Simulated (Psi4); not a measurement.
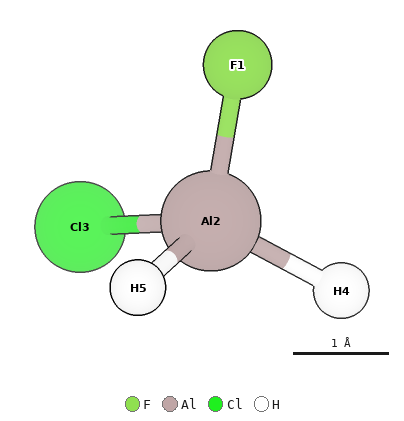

Figure 1. The structure (ball-and-stick view, seen at a tilt; atoms are numbered from 1 in the order of the input). Sticks mark near contacts. Bond lengths as drawn: Al–Cl 2.25 Å, Al–F 1.70 Å and Al–H 1.61 Å.

# Run report: AlH2ClF (charge −1), frequency calculation (part 1 of 2)

AlH2ClF, charge −1, computed with HF/6-311G**, RHF (Psi4 1.11).

The geometry was optimised with hf/6-311G**.

### The input (alclfh2.in)
```
memory 1600 MB

molecule {
  -1 1
  F     -1.194366     0.114348     1.229401
  Al    -0.134230     0.102710    -0.100824
  Cl     1.693364    -1.026589     0.551603
  H     -0.786711    -0.705108    -1.335339
  H      0.329736     1.604005    -0.465766
  units angstrom
  symmetry c1
}

set t 400.0
set rotational_symmetry_number 1

result, w = frequency("hf/6-311G**", return_wfn=True)
```

Machine: 1 thread of AMD EPYC (Zen 3), 128 GiB of memory available, shared host.

Launch command:
```bash
psi4 -n 1 alclfh2.in alclfh2.out
```

### What the program printed
```
Psi4 1.11 release

gradient() will perform analytic gradient computation.

   => Loading Basis Set <=

    Name: 6-311G**
    Role: ORBITAL
    Keyword: BASIS

         ---------------------------------------------------------
                                   SCF
                              RHF Reference
                        1 Threads,   1525 MiB Core
         ---------------------------------------------------------

  ==> Geometry <==

    Molecular point group: c1
    Full point group: C1

    Geometry (in Angstrom), charge = -1, multiplicity = 1:

       Center              X                  Y                   Z               Mass
    ------------   -----------------  -----------------  -----------------  -----------------
         F           -1.585396964161     0.476539365034     0.770047661292    18.998403162730
         AL          -0.525260964161     0.464901365034    -0.560177338708    26.981538530000
         CL           1.302333035839    -0.664397634966     0.092249661292    34.968852682000
         H           -1.177741964161    -0.342916634966    -1.794692338708     1.007825032230
         H           -0.061294964161     1.966196365034    -0.925119338708     1.007825032230

  Running in c1 symmetry.

  Rotational constants: A =      0.56628  B =      0.11742  C =      0.10158 [cm^-1]
  Rotational constants: A =  16976.65139  B =   3520.08802  C =   3045.42332 [MHz]
  Nuclear repulsion =  131.926039715861577

  Charge       = -1
  Multiplicity = 1
  Electrons    = 42
  Nalpha       = 21
  Nbeta        = 21

  ==> Algorithm <==

  SCF Algorithm Type is DF.
  DIIS enabled.
  MOM disabled.
  Fractional occupation disabled.
  Guess Type is SAD.
  Energy threshold   = 1.00e-08
  Density threshold  = 1.00e-08
  Integral threshold = 1.00e-12

  ==> Primary Basis <==

  Basis Set: 6-311G**
    Blend: 6-311G**
    Number of shells: 40
    Number of basis functions: 82
    Number of Cartesian functions: 85
    Spherical Harmonics?: true
    Max angular momentum: 2

   => Loading Basis Set <=

    Name: (6-311G** AUX)
    Role: JKFIT
    Keyword: DF_BASIS_SCF

  ==> Integral Setup <==

  DFHelper Memory: AOs need 0.020 GiB; user supplied 1.118 GiB.
  SCF_SUBTYPE=INCORE selected. In-core MEM_DF algorithm will be used.
  Using in-core AOs.

  ==> MemDFJK: Density-Fitted J/K Matrices <==

    J tasked:                   Yes
    K tasked:                   Yes
    wK tasked:                   No
    Memory [MiB]:              1144
    Algorithm:                 Core
    Schwarz Cutoff:           1E-12
    Mask sparsity (%):       6.3355
    Fitting Condition:        1E-10

   => Auxiliary Basis Set <=

  Basis Set: (6-311G** AUX)
    Blend: CC-PVTZ-JKFIT
    Number of shells: 119
    Number of basis functions: 381
    Number of Cartesian functions: 456
    Spherical Harmonics?: true
    Max angular momentum: 4

  Minimum eigenvalue in the overlap matrix is 1.5847760632E-02.
  Reciprocal condition number of the overlap matrix is 3.6537721950E-03.
    Using symmetric orthogonalization.

  ==> Pre-Iterations <==

  SCF Guess: Superposition of Atomic Densities via on-the-fly atomic UHF (no occupation information).

   -------------------------
    Irrep   Nso     Nmo
   -------------------------
     A         82      82
   -------------------------
    Total      82      82
   -------------------------

  ==> Iterations <==

                           Total Energy        Delta E     RMS |[F,P]|

   @DF-RHF iter SAD:  -801.13036762351146   -8.01130e+02   0.00000e+00
   @DF-RHF iter   1:  -802.18769664728995   -1.05733e+00   5.27004e-03 ADIIS/DIIS
   @DF-RHF iter   2:  -802.23568280787106   -4.79862e-02   3.37444e-03 ADIIS/DIIS
   @DF-RHF iter   3:  -802.25537051990545   -1.96877e-02   2.67045e-04 ADIIS/DIIS
   @DF-RHF iter   4:  -802.25564355402810   -2.73034e-04   8.17925e-05 DIIS
   @DF-RHF iter   5:  -802.25567852114841   -3.49671e-05   1.39724e-05 DIIS
   @DF-RHF iter   6:  -802.25567993028267   -1.40913e-06   3.40725e-06 DIIS
   @DF-RHF iter   7:  -802.25567999494331   -6.46606e-08   8.76864e-07 DIIS
   @DF-RHF iter   8:  -802.25568000038800   -5.44469e-09   1.44188e-07 DIIS
   @DF-RHF iter   9:  -802.25568000056091   -1.72918e-10   3.32522e-08 DIIS
   @DF-RHF iter  10:  -802.25568000057115   -1.02318e-11   5.62141e-09 DIIS
  Energy and wave function converged.

  ==> Post-Iterations <==

    Orbital Energies [Eh]
    ---------------------

    Doubly Occupied:

       1A   -104.614392     2A    -58.288158     3A    -26.033437
       4A    -10.341385     5A     -7.808963     6A     -7.807777
       7A     -7.807757     8A     -4.695934     9A     -3.012910
      10A     -3.012070    11A     -3.011049    12A     -1.322802
      13A     -0.867002    14A     -0.468116    15A     -0.415327
      16A     -0.415247    17A     -0.350922    18A     -0.275538
      19A     -0.274862    20A     -0.258604    21A     -0.218435

    Virtual:

      22A      0.254485    23A      0.256779    24A      0.269811
      25A      0.382018    26A      0.404494    27A      0.435856
      28A      0.451062    29A      0.497811    30A      0.579628
      31A      0.634783    32A      0.639366    33A      0.669510
      34A      0.706611    35A      0.866067    36A      0.873519
      37A      0.979417    38A      1.036716    39A      1.052098
      40A      1.131563    41A      1.138897    42A      1.205250
      43A      1.230377    44A      1.361717    45A      1.361859
      46A      1.401688    47A      1.405987    48A      1.551365
      49A      1.558116    50A      1.564882    51A      1.676872
      52A      1.857466    53A      1.923534    54A      1.946755
      55A      2.006348    56A      2.270395    57A      2.332349
      58A      2.488040    59A      2.700213    60A      2.708255
      61A      2.821795    62A      3.079139    63A      3.109048
      64A      4.467936    65A      4.468903    66A      4.506288
      67A      4.510911    68A      4.677849    69A      4.980007
      70A      6.966532    71A      6.986296    72A      7.025033
      73A      8.946610    74A      9.086717    75A      9.123274
      76A     10.454474    77A     26.527557    78A     26.534439
      79A     26.834326    80A     68.942698    81A    123.013687
      82A    219.288993

    Final Occupation by Irrep:
              A
    DOCC [    21 ]
    NA   [    21 ]
    NB   [    21 ]

  @DF-RHF Final Energy:  -802.25568000057115

   => Energetics <=

    Nuclear Repulsion Energy =            131.9260397158615774
    One-Electron Energy =               -1385.7620634870968388
    Two-Electron Energy =                 451.5803437706639443
    Total Energy =                       -802.2556800005712603

Computation Completed

Properties will be evaluated at   0.000000,   0.000000,   0.000000 [a0]

Properties computed using the SCF density matrix

 Multipole Moments:

 ------------------------------------------------------------------------------------
     Multipole            Electronic (a.u.)      Nuclear  (a.u.)        Total (a.u.)
 ------------------------------------------------------------------------------------

 L = 1.  Multiply by 2.5417464519 to convert [e a0] to [Debye]
 Dipole X            :          0.5352295           -0.3710298            0.1641996
 Dipole Y            :         -1.4325361            1.2492828           -0.1832533
 Dipole Z            :          3.1168473           -2.8410972            0.2757502
 Magnitude           :                                                    0.3695693

 ------------------------------------------------------------------------------------

	total time  =          1 seconds =       0.02 minutes

         ------------------------------------------------------------
                                   SCF GRAD
         ------------------------------------------------------------

  ==> Geometry <==

    Molecular point group: c1
    Full point group: C1

    Geometry (in Angstrom), charge = -1, multiplicity = 1:

       Center              X                  Y                   Z               Mass
    ------------   -----------------  -----------------  -----------------  -----------------
         F           -1.585396964161     0.476539365034     0.770047661292    18.998403162730
         AL          -0.525260964161     0.464901365034    -0.560177338708    26.981538530000
         CL           1.302333035839    -0.664397634966     0.092249661292    34.968852682000
         H           -1.177741964161    -0.342916634966    -1.794692338708     1.007825032230
         H           -0.061294964161     1.966196365034    -0.925119338708     1.007825032230

  Nuclear repulsion =  131.926039715861577

  ==> Basis Set <==

  Basis Set: 6-311G**
    Blend: 6-311G**
    Number of shells: 40
    Number of basis functions: 82
    Number of Cartesian functions: 85
    Spherical Harmonics?: true
    Max angular momentum: 2

  ==> DFJKGrad: Density-Fitted SCF Gradients <==

    Gradient:                    1
    J tasked:                  Yes
    K tasked:                  Yes
    wK tasked:                  No
    Integrals threads:           1
    Memory [MiB]:             1144
    Schwarz Cutoff:          1E-12
    Fitting Condition:       1E-10

   => Auxiliary Basis Set <=

  Basis Set: (6-311G** AUX)
    Blend: CC-PVTZ-JKFIT
    Number of shells: 119
    Number of basis functions: 381
    Number of Cartesian functions: 456
    Spherical Harmonics?: true
    Max angular momentum: 4

  -Total Gradient:
     Atom            X                  Y                   Z
    ------   -----------------  -----------------  -----------------
       1        0.000017797795    -0.000006906072    -0.000003253794
       2        0.000038300308    -0.000027800010     0.000020196151
       3       -0.000026328431     0.000008381130     0.000013120381
       4       -0.000013665655     0.000016167234    -0.000014119738
       5       -0.000016104027     0.000010157721    -0.000015943001

	total time  =          1 seconds =       0.02 minutes

  Based on options and gradient (rms=1.87E-05), recommend projecting translations and projecting rotations.
hessian() will perform analytic frequency computation.

   => Loading Basis Set <=

    Name: 6-311G**
    Role: ORBITAL
    Keyword: BASIS

         ---------------------------------------------------------
                                   SCF
                              RHF Reference
                        1 Threads,   1525 MiB Core
         ---------------------------------------------------------

  ==> Geometry <==

    Molecular point group: c1
    Full point group: C1

    Geometry (in Angstrom), charge = -1, multiplicity = 1:

       Center              X                  Y                   Z               Mass
    ------------   -----------------  -----------------  -----------------  -----------------
         F           -1.585396964161     0.476539365034     0.770047661292    18.998403162730
         AL          -0.525260964161     0.464901365034    -0.560177338708    26.981538530000
         CL           1.302333035839    -0.664397634966     0.092249661292    34.968852682000
         H           -1.177741964161    -0.342916634966    -1.794692338708     1.007825032230
         H           -0.061294964161     1.966196365034    -0.925119338708     1.007825032230

  Running in c1 symmetry.

  Rotational constants: A =      0.56628  B =      0.11742  C =      0.10158 [cm^-1]
  Rotational constants: A =  16976.65139  B =   3520.08802  C =   3045.42332 [MHz]
  Nuclear repulsion =  131.926039715861577

  Charge       = -1
  Multiplicity = 1
  Electrons    = 42
  Nalpha       = 21
  Nbeta        = 21

  ==> Algorithm <==

  SCF Algorithm Type is DF.
  DIIS enabled.
  MOM disabled.
  Fractional occupation disabled.
  Guess Type is SAD.
  Energy threshold   = 1.00e-08
  Density threshold  = 1.00e-08
  Integral threshold = 1.00e-12

  ==> Primary Basis <==

  Basis Set: 6-311G**
    Blend: 6-311G**
    Number of shells: 40
    Number of basis functions: 82
    Number of Cartesian functions: 85
    Spherical Harmonics?: true
    Max angular momentum: 2

   => Loading Basis Set <=

    Name: (6-311G** AUX)
    Role: JKFIT
    Keyword: DF_BASIS_SCF

  ==> Integral Setup <==

  DFHelper Memory: AOs need 0.020 GiB; user supplied 1.118 GiB.
  SCF_SUBTYPE=INCORE selected. In-core MEM_DF algorithm will be used.
  Using in-core AOs.

  ==> MemDFJK: Density-Fitted J/K Matrices <==

    J tasked:                   Yes
    K tasked:                   Yes
    wK tasked:                   No
    Memory [MiB]:              1144
    Algorithm:                 Core
    Schwarz Cutoff:           1E-12
    Mask sparsity (%):       6.3355
    Fitting Condition:        1E-10

   => Auxiliary Basis Set <=

  Basis Set: (6-311G** AUX)
    Blend: CC-PVTZ-JKFIT
    Number of shells: 119
    Number of basis functions: 381
    Number of Cartesian functions: 456
    Spherical Harmonics?: true
    Max angular momentum: 4

  Minimum eigenvalue in the overlap matrix is 1.5847760632E-02.
  Reciprocal condition number of the overlap matrix is 3.6537721950E-03.
    Using symmetric orthogonalization.

  ==> Pre-Iterations <==

  SCF Guess: Superposition of Atomic Densities via on-the-fly atomic UHF (no occupation information).

   -------------------------
    Irrep   Nso     Nmo
   -------------------------
     A         82      82
   -------------------------
    Total      82      82
   -------------------------

  ==> Iterations <==

                           Total Energy        Delta E     RMS |[F,P]|

   @DF-RHF iter SAD:  -801.13036762346235   -8.01130e+02   0.00000e+00
   @DF-RHF iter   1:  -802.18769664723777   -1.05733e+00   5.27004e-03 ADIIS/DIIS
   @DF-RHF iter   2:  -802.23568280781751   -4.79862e-02   3.37444e-03 ADIIS/DIIS
   @DF-RHF iter   3:  -802.25537051985157   -1.96877e-02   2.67045e-04 ADIIS/DIIS
   @DF-RHF iter   4:  -802.25564355397512   -2.73034e-04   8.17925e-05 DIIS
   @DF-RHF iter   5:  -802.25567852109430   -3.49671e-05   1.39724e-05 DIIS
   @DF-RHF iter   6:  -802.25567993022901   -1.40913e-06   3.40725e-06 DIIS
   @DF-RHF iter   7:  -802.25567999488976   -6.46608e-08   8.76864e-07 DIIS
   @DF-RHF iter   8:  -802.25568000033627   -5.44651e-09   1.44188e-07 DIIS
   @DF-RHF iter   9:  -802.25568000050703   -1.70758e-10   3.32522e-08 DIIS
   @DF-RHF iter  10:  -802.25568000051805   -1.10276e-11   5.62141e-09 DIIS
  Energy and wave function converged.

  ==> Post-Iterations <==

    Orbital Energies [Eh]
    ---------------------

    Doubly Occupied:

       1A   -104.614392     2A    -58.288158     3A    -26.033437
       4A    -10.341385     5A     -7.808963     6A     -7.807777
       7A     -7.807757     8A     -4.695934     9A     -3.012910
      10A     -3.012070    11A     -3.011049    12A     -1.322802
      13A     -0.867002    14A     -0.468116    15A     -0.415327
      16A     -0.415247    17A     -0.350922    18A     -0.275538
      19A     -0.274862    20A     -0.258604    21A     -0.218435

    Virtual:

      22A      0.254485    23A      0.256779    24A      0.269811
      25A      0.382018    26A      0.404494    27A      0.435856
      28A      0.451062    29A      0.497811    30A      0.579628
      31A      0.634783    32A      0.639366    33A      0.669510
      34A      0.706611    35A      0.866067    36A      0.873519
      37A      0.979417    38A      1.036716    39A      1.052098
      40A      1.131563    41A      1.138897    42A      1.205250
      43A      1.230377    44A      1.361717    45A      1.361859
      46A      1.401688    47A      1.405987    48A      1.551365
      49A      1.558116    50A      1.564882    51A      1.676872
      52A      1.857466    53A      1.923534    54A      1.946755
      55A      2.006348    56A      2.270395    57A      2.332349
      58A      2.488040    59A      2.700213    60A      2.708255
      61A      2.821795    62A      3.079139    63A      3.109048
      64A      4.467936    65A      4.468903    66A      4.506288
      67A      4.510911    68A      4.677849    69A      4.980007
      70A      6.966532    71A      6.986296    72A      7.025033
      73A      8.946610    74A      9.086717    75A      9.123274
      76A     10.454474    77A     26.527557    78A     26.534439
      79A     26.834326    80A     68.942698    81A    123.013687
      82A    219.288993

    Final Occupation by Irrep:
              A
    DOCC [    21 ]
    NA   [    21 ]
    NB   [    21 ]

  @DF-RHF Final Energy:  -802.25568000051805

   => Energetics <=

    Nuclear Repulsion Energy =            131.9260397158615774
    One-Electron Energy =               -1385.7620634870720551
    Two-Electron Energy =                 451.5803437706923091
    Total Energy =                       -802.2556800005181685

Computation Completed

Properties will be evaluated at   0.000000,   0.000000,   0.000000 [a0]

Properties computed using the SCF density matrix

 Multipole Moments:

 ------------------------------------------------------------------------------------
     Multipole            Electronic (a.u.)      Nuclear  (a.u.)        Total (a.u.)
 ------------------------------------------------------------------------------------

 L = 1.  Multiply by 2.5417464519 to convert [e a0] to [Debye]
 Dipole X            :          0.5352295           -0.3710298            0.1641996
 Dipole Y            :         -1.4325361            1.2492828           -0.1832533
 Dipole Z            :          3.1168473           -2.8410972            0.2757502
 Magnitude           :                                                    0.3695693

 ------------------------------------------------------------------------------------

	total time  =          1 seconds =       0.02 minutes
```

Run time: the Psi4 run behind this (5 atoms in its input) took 50 s of wall time on one thread of AMD EPYC 7R43 (Zen 3). The machine was shared with other jobs, which can slow a run.
